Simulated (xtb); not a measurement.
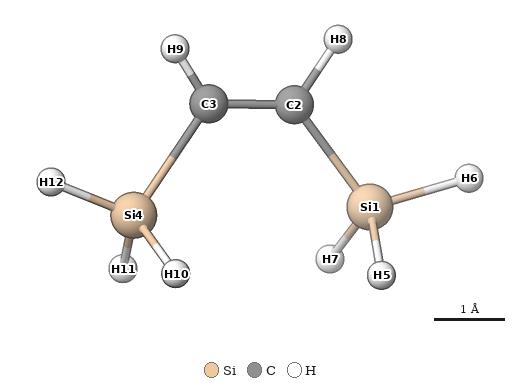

**Figure 1.** The starting structure (ball-and-stick view, seen at a tilt; atoms are numbered from 1 in the order of the input).

Geometry relaxation of C$_{2}$H$_{8}$Si$_{2}$ (part 1 of 3)

The run: geometry relaxation of C$_{2}$H$_{8}$Si$_{2}$. Method and program: GFN0-xTB (xtb 6.7.1).

Input file (geom.xyz)
```
12

Si    -1.43944     1.06275    -0.25824
C     -0.60560     0.05986     1.08190
C      0.43909    -0.68167     1.00130
Si     1.48381    -0.92536    -0.62051
H     -0.39622     2.20471    -0.83564
H     -2.65675     1.83336     0.25534
H     -1.91769     0.17182    -1.34889
H     -1.14744     0.24682     2.05555
H      0.79982    -1.16692     1.72854
H      2.03252     0.36184    -1.06291
H      0.75696    -1.48387    -1.66484
H      2.52489    -1.71188    -0.22866
```

Run on 1 thread of Intel Xeon @ 2.50GHz (Skylake/Cascade Lake), 189 GiB of memory available, shared host.

Run as:
```bash
xtb geom.xyz -o tight --gfn 0 -P 1 > geom.out 2> xtb.err
```

The program's output
```
* xtb version 6.7.1
   ID    Z sym.   atoms
    1   14 Si     1, 4
    2    6 C      2, 3
    3    1 H      5-12

           -------------------------------------------------
          |                Calculation Setup                |
           -------------------------------------------------

          program call               : xtb geom.xyz -o tight --gfn 0 -P 1
          coordinate file            : geom.xyz
          omp threads                :                     1

           -------------------------------------------------
          |                 G F N 0 - x T B                 |
           -------------------------------------------------

      * Hamiltonian:
        H0-scaling (s, p, d)           2.000000    2.486800    2.270000
        zeta-weighting                 1.000000
      * Dispersion:
        s8                             2.850000
        a1                             0.800000
        a2                             4.600000
        s9                             0.000000
      * Repulsion:
        kExp                           1.500000
        rExp                           1.000000
      * Coulomb:
        alpha                          0.000000
        third order                    atomic
        anisotropic                    false
      * Polar bond correction:
        rad-shift                      0.053700
        strength                      -0.012900
        en-exp                         3.484700
        en-scale                       0.509700

          ...................................................
          :                      SETUP                      :
          :.................................................:
          :  # basis functions                  44          :
          :  # atomic orbitals                  42          :
          :  # shells                           26          :
          :  # electrons                        24          :
          :  electronic temp.          300.0000000     K    :
          :  accuracy                    1.0000000          :
          :  -> integral cutoff          0.2500000E+02      :
          :  -> integral neglect         0.1000000E-07      :
          ...................................................
  Checking positiv definite overlap ...  done.

         #    Occupation            Energy/Eh            Energy/eV
      -------------------------------------------------------------
         1        2.0000           -0.6444639             -17.5368
       ...           ...                  ...                  ...
         6        2.0000           -0.4794410             -13.0463
         7        2.0000           -0.4769673             -12.9789
         8        2.0000           -0.4715104             -12.8304
         9        2.0000           -0.4698489             -12.7852
        10        2.0000           -0.4576241             -12.4526
        11        2.0000           -0.4568951             -12.4327
        12        2.0000           -0.4130970             -11.2409 (HOMO)
        13                         -0.2971794              -8.0867 (LUMO)
        14                         -0.2479285              -6.7465
        15                         -0.2344146              -6.3787
        16                         -0.2278065              -6.1989
        17                         -0.2159615              -5.8766
       ...                                ...                  ...
        42                          1.5024894              40.8848
      -------------------------------------------------------------
                  HL-Gap            0.1159177 Eh            3.1543 eV
             Fermi-level            0.0000000 Eh            0.0000 eV

 EHT (total)                   0 d,  0 h,  0 min,  0.009 sec
 EHT setup                      ...        0 min,  0.000 sec (  1.537%)
 Coordination number            ...        0 min,  0.000 sec (  0.815%)
 EEQ model density              ...        0 min,  0.000 sec (  0.976%)
 D4 Dispersion                  ...        0 min,  0.000 sec (  2.609%)
 Integral evaluation            ...        0 min,  0.003 sec ( 32.002%)
 Cholesky factorization         ...        0 min,  0.000 sec (  1.638%)
 Zeroth order Hamiltonian       ...        0 min,  0.001 sec ( 12.365%)
 Gradient calculation           ...        0 min,  0.004 sec ( 45.244%)

         :::::::::::::::::::::::::::::::::::::::::::::::::::::
         ::                     SUMMARY                     ::
         :::::::::::::::::::::::::::::::::::::::::::::::::::::
         :: total energy             -12.295606107207 Eh    ::
         :: gradient norm              0.237612918839 Eh/a0 ::
         :: HOMO-LUMO gap              3.154280233007 eV    ::
         ::.................................................::
         :: H0 energy                -12.434851827852 Eh    ::
         :: repulsion energy           0.225071160173 Eh    ::
         :: electrostat energy        -0.082537753670 Eh    ::
         :: -> Gsolv                   0.000000000000 Eh    ::
         ::    -> Gsasa                0.000000000000 Eh    ::
         ::    -> Gshift               0.000000000000 Eh    ::
         :: dispersion energy         -0.003287685858 Eh    ::
         :: short-range corr.          0.000000000000 Eh    ::
         :: add. restraining           0.000000000000 Eh    ::
         :: total charge              -0.000000000000 e     ::
         :::::::::::::::::::::::::::::::::::::::::::::::::::::

      -----------------------------------------------------------
     |                   =====================                   |
     |                        A N C O P T                        |
     |                   =====================                   |
     |               Approximate Normal Coordinate               |
     |                Rational Function Optimizer                |
      -----------------------------------------------------------
      -----------------------------------------------------------
     |                   =====================                   |
     |                        A N C O P T                        |
     |                   =====================                   |
     |               Approximate Normal Coordinate               |
     |                Rational Function Optimizer                |
      -----------------------------------------------------------

          ...................................................
          :                      SETUP                      :
          :.................................................:
          :   optimization level             tight          :
          :   max. optcycles                   200          :
          :   ANC micro-cycles                  20          :
          :   degrees of freedom                30          :
          :.................................................:
          :   RF solver                   davidson          :
          :   write xtbopt.log                true          :
          :   linear?                        false          :
          :   energy convergence         0.1000000E-05 Eh   :
          :   grad. convergence          0.8000000E-03 Eh/α :
          :   maxmium RF displ.          1.0000000          :
          :   Hlow (freq-cutoff)         0.1000000E-01      :
          :   Hmax (freq-cutoff)         5.0000000          :
          :   S6 in model hess.         20.0000000          :
          ...................................................

generating ANC from exact Hessian ...
Using Lindh-Hessian (1995)
 Shifting diagonal of input Hessian by    9.5272198525264504E-003
 Lowest  eigenvalues of input Hessian
    0.000000    0.000000    0.000000    0.000000    0.000000    0.000000
    0.010000    0.010905    0.012213    0.015209    0.016412    0.017183
    0.020024    0.022133    0.023708    0.025970    0.030328    0.036471
 Highest eigenvalues
    0.667163    0.733779    0.881180    0.984177    1.474244    2.049210

........................................................................
.............................. CYCLE    1 ..............................
........................................................................
     Diagonalization            ...        0 min,  0.001 sec
 * total energy  :   -12.2956061 Eh     change        0.0000000E+00 Eh
   gradient norm :     0.2376129 Eh/α   predicted     0.0000000E+00 (   0.00%)
   displ. norm   :     0.3027041 α      lambda       -0.5497825E-01
   maximum displ.:     0.1512322 α      in ANC's #21, #29, #22, ...

........................................................................
.............................. CYCLE    2 ..............................
........................................................................
     Diagonalization            ...        0 min,  0.001 sec
 * total energy  :   -12.3284113 Eh     change       -0.3280523E-01 Eh
   gradient norm :     0.0606769 Eh/α   predicted    -0.3000795E-01 (  -8.53%)
   displ. norm   :     0.2370786 α      lambda       -0.8600965E-02
   maximum displ.:     0.1316890 α      in ANC's #19, #21, #7, ...

........................................................................
.............................. CYCLE    3 ..............................
........................................................................
     Diagonalization            ...        0 min,  0.002 sec
 * total energy  :   -12.3329424 Eh     change       -0.4531052E-02 Eh
   gradient norm :     0.0190459 Eh/α   predicted    -0.4542200E-02 (   0.25%)
   displ. norm   :     0.1225319 α      lambda       -0.8763458E-03
   maximum displ.:     0.0648916 α      in ANC's #3, #8, #5, ...

........................................................................
.............................. CYCLE    4 ..............................
........................................................................
     Diagonalization            ...        0 min,  0.001 sec
 * total energy  :   -12.3334521 Eh     change       -0.5097136E-03 Eh
   gradient norm :     0.0066511 Eh/α   predicted    -0.4447511E-03 ( -12.74%)
   displ. norm   :     0.0985527 α      lambda       -0.2307022E-03
   maximum displ.:     0.0558489 α      in ANC's #3, #6, #7, ...

........................................................................
.............................. CYCLE    5 ..............................
........................................................................
     Diagonalization            ...        0 min,  0.002 sec
 * total energy  :   -12.3335748 Eh     change       -0.1227257E-03 Eh
   gradient norm :     0.0039462 Eh/α   predicted    -0.1164710E-03 (  -5.10%)
   displ. norm   :     0.0777236 α      lambda       -0.8789608E-04
   maximum displ.:     0.0645364 α      in ANC's #3, #5, #1, ...

........................................................................
.............................. CYCLE    6 ..............................
........................................................................
     Diagonalization            ...        0 min,  0.001 sec
 * total energy  :   -12.3336339 Eh     change       -0.5911154E-04 Eh
   gradient norm :     0.0036099 Eh/α   predicted    -0.4421214E-04 ( -25.21%)
   displ. norm   :     0.0839145 α      lambda       -0.6706904E-04
   maximum displ.:     0.0712075 α      in ANC's #3, #1, #6, ...

........................................................................
.............................. CYCLE    7 ..............................
........................................................................
     Diagonalization            ...        0 min,  0.001 sec
 * total energy  :   -12.3336758 Eh     change       -0.4183235E-04 Eh
   gradient norm :     0.0021259 Eh/α   predicted    -0.3377053E-04 ( -19.27%)
   displ. norm   :     0.0406217 α      lambda       -0.1735742E-04
   maximum displ.:     0.0370213 α      in ANC's #3, #2, #7, ...

........................................................................
.............................. CYCLE    8 ..............................
........................................................................
     Diagonalization            ...        0 min,  0.006 sec
 * total energy  :   -12.3336870 Eh     change       -0.1121791E-04 Eh
   gradient norm :     0.0009009 Eh/α   predicted    -0.8693399E-05 ( -22.50%)
   displ. norm   :     0.0377347 α      lambda       -0.6330439E-05
   maximum displ.:     0.0338626 α      in ANC's #3, #7, #8, ...

........................................................................
.............................. CYCLE    9 ..............................
........................................................................
     Diagonalization            ...        0 min,  0.004 sec
 * total energy  :   -12.3336924 Eh     change       -0.5374380E-05 Eh
   gradient norm :     0.0008122 Eh/α   predicted    -0.3165325E-05 ( -41.10%)
   displ. norm   :     0.0185516 α      lambda       -0.2366250E-05
   maximum displ.:     0.0146836 α      in ANC's #3, #4, #2, ...

........................................................................
.............................. CYCLE   10 ..............................
........................................................................
     Diagonalization            ...        0 min,  0.001 sec
 * total energy  :   -12.3336950 Eh     change       -0.2617022E-05 Eh
   gradient norm :     0.0006027 Eh/α   predicted    -0.1183972E-05 ( -54.76%)
   displ. norm   :     0.0210950 α      lambda       -0.1940902E-05
   maximum displ.:     0.0159229 α      in ANC's #3, #2, #4, ...

........................................................................
.............................. CYCLE   11 ..............................
........................................................................
     Diagonalization            ...        0 min,  0.004 sec
 * total energy  :   -12.3336968 Eh     change       -0.1770532E-05 Eh
   gradient norm :     0.0002004 Eh/α   predicted    -0.9698968E-06 ( -45.22%)
   displ. norm   :     0.0125968 α      lambda       -0.5555804E-06
   maximum displ.:     0.0104721 α      in ANC's #3, #2, #1, ...

........................................................................
.............................. CYCLE   12 ..............................
........................................................................
     Diagonalization            ...        0 min,  0.004 sec
 * total energy  :   -12.3336973 Eh     change       -0.5934621E-06 Eh
   gradient norm :     0.0001513 Eh/α   predicted    -0.2789929E-06 ( -52.99%)
   displ. norm   :     0.0129558 α      lambda       -0.4282644E-06
   maximum displ.:     0.0096045 α      in ANC's #3, #2, #1, ...

   *** GEOMETRY OPTIMIZATION CONVERGED AFTER 12 ITERATIONS ***

------------------------------------------------------------------------
 total energy gain   :        -0.0380912 Eh      -23.9026 kcal/mol
 total RMSD          :         0.2031815 a0        0.1075 Å
 total power (kW/mol):        -8.3340453 (step) -484.5011 (real)
------------------------------------------------------------------------

 ANCopt (total)                0 d,  0 h,  0 min,  0.206 sec
 optimizer setup                ...        0 min,  0.000 sec (  0.054%)
 model hessian                  ...        0 min,  0.002 sec (  0.961%)
 ANC generation                 ...        0 min,  0.001 sec (  0.301%)
 coordinate transformation      ...        0 min,  0.000 sec (  0.080%)
 single point calculation       ...        0 min,  0.197 sec ( 95.544%)
 optimization log               ...        0 min,  0.002 sec (  0.881%)
 hessian update                 ...        0 min,  0.000 sec (  0.093%)
 rational function              ...        0 min,  0.003 sec (  1.672%)

================
 final structure:
================
```

Cost: the xtb run behind this (12 atoms in its input) took 0.34 s (wall time) on one thread of Intel Xeon at 2.5 GHz (Skylake/Cascade Lake). The machine was shared, so the time is rough.
